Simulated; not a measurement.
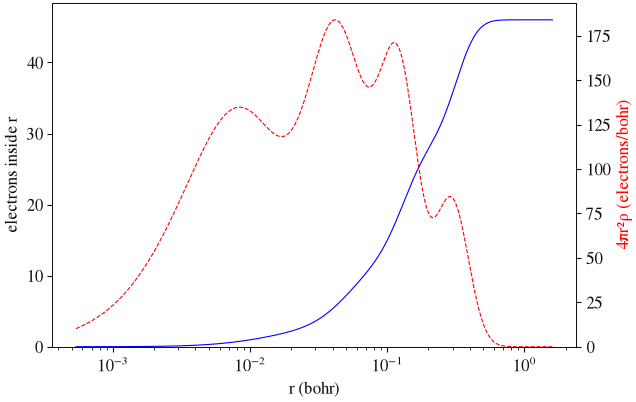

System: Np⁴⁷⁺ (Z = 93, 46 electrons), configuration [Kr] 4d10. Level of theory: scalar-relativistic Kohn-Sham, r2SCAN, spin-polarised, spherical densities, finite nucleus. Computed with the in-house radial solver.

The plot shows the number of electrons inside radius r (solid) and the radial density 4πr²ρ (dashed).

**Read the plot.**

The count levels off at 46 electrons. Half of them lie within 0.151 bohr, 90 % within 0.379 bohr and 99 % within 0.537 bohr. The radial density has minima at 0.0169, 0.0737 and 0.215 bohr, where the count stands at 1.8, 10.9 and 29.0; these part the shells that the density resolves.

The run behind this took 0.18 s (wall time) on one thread (processor not recorded).
